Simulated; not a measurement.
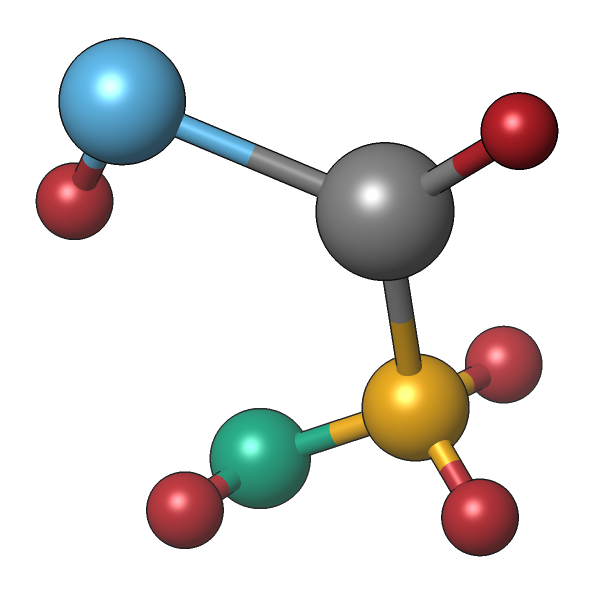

A ball-and-stick model of a molecule. Colours: gallium grey, sulfur blue, oxygen teal, carbon orange, hydrogen red.

The geometry was computed by an optimisation with PBE0-D4/def2-TZVP.

Identify the structure.

It has 9 atoms: 1 carbon, 5 hydrogen, 1 gallium, 1 oxygen and 1 sulfur (CH5GaOS). The point group is C1. Coordination: 1 Ga trigonal planar; 1 S bent; 1 O bent; 1 C tetrahedral.

The PBE0-D4/def2-TZVP run behind this (9 atoms in its input) took 4.6 min on 4 threads (processor not recorded). The program was a development build.
